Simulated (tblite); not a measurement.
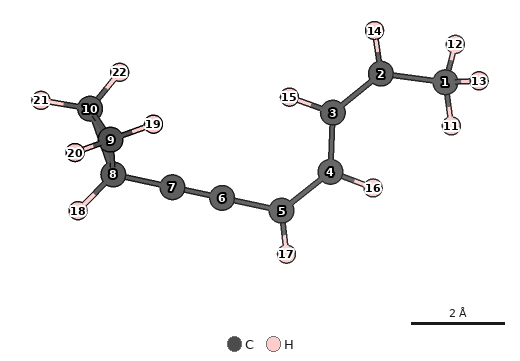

C₁₀H₁₂, before the relaxation. Style: ball-and-stick. Shown at a tilt.

Computed with GFN2-xTB geometry optimisation, gas phase in tblite.

```xyz
22

C     4.1893    0.8327    0.2792
C     2.7180    1.1705    0.2799
C     1.6826    0.3438    0.1167
C     1.7226   -1.0708   -0.1407
C     0.6660   -1.8897   -0.2997
C    -0.6943   -1.4644   -0.2807
C    -1.8354   -1.1051   -0.2577
C    -3.1966   -0.6735   -0.2199
C    -3.5859    0.4284    0.7187
C    -3.5466    0.6867   -0.7562
H     4.3878   -0.2230    0.1021
H     4.6792    1.4090   -0.5014
H     4.6206    1.1111    1.2519
H     2.5076    2.2182    0.4623
H     0.6783    0.8057    0.1608
H     2.7034   -1.5384   -0.1677
H     0.8440   -2.9422   -0.4815
H    -3.9410   -1.4656   -0.3839
H    -2.8240    0.8864    1.3424
H    -4.5579    0.3744    1.1992
H    -4.4850    0.8096   -1.2846
H    -2.7433    1.3155   -1.1401
```

**Where does the relaxation end?**

Over 20 geometry steps the energy falls by 1.49 kcal/mol. C6 moves most after the best rigid fit: 0.062 Å. Largest moves by element: C 0.062 Å, H 0.061 Å. Near-neighbour distances that change, for instance: C3–H15 1.106 → 1.083 Å, C5–C6 1.425 → 1.403 Å, C1–C2 1.510 → 1.492 Å, C8–H18 1.099 → 1.085 Å. Among the angles between lasting bonds that change: C5–C6–C7 179.6° → 176.6°, C3–C4–C5 126.7° → 123.8°, C2–C3–H15 116.1° → 118.6°.

The structure at the end:

```xyz
22

C     4.1635    0.8301    0.2799
C     2.7114    1.1707    0.2886
C     1.6786    0.3404    0.1119
C     1.7474   -1.0759   -0.1287
C     0.6663   -1.8585   -0.3003
C    -0.6630   -1.4123   -0.2681
C    -1.8282   -1.0965   -0.2524
C    -3.1881   -0.6724   -0.2217
C    -3.5887    0.4386    0.7177
C    -3.5431    0.6950   -0.7520
H     4.3428   -0.2256    0.1026
H     4.6720    1.4048   -0.4952
H     4.6124    1.1037    1.2356
H     2.5031    2.2196    0.4609
H     0.6750    0.7467    0.1470
H     2.7231   -1.5380   -0.1736
H     0.7874   -2.9205   -0.4787
H    -3.9042   -1.4709   -0.3834
H    -2.8157    0.8715    1.3344
H    -4.5500    0.3655    1.2036
H    -4.4729    0.8002   -1.2904
H    -2.7395    1.3033   -1.1385
```

After the run, drawn alike:

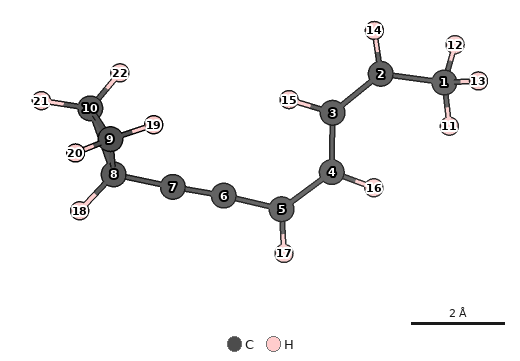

The GFN2-xTB geometry optimisation behind this (22 atoms in its input) took 0.17 s of wall time on one thread of Arm Neoverse V1, with a peak memory of 0.18 GiB. The host was shared, so the time is rough.
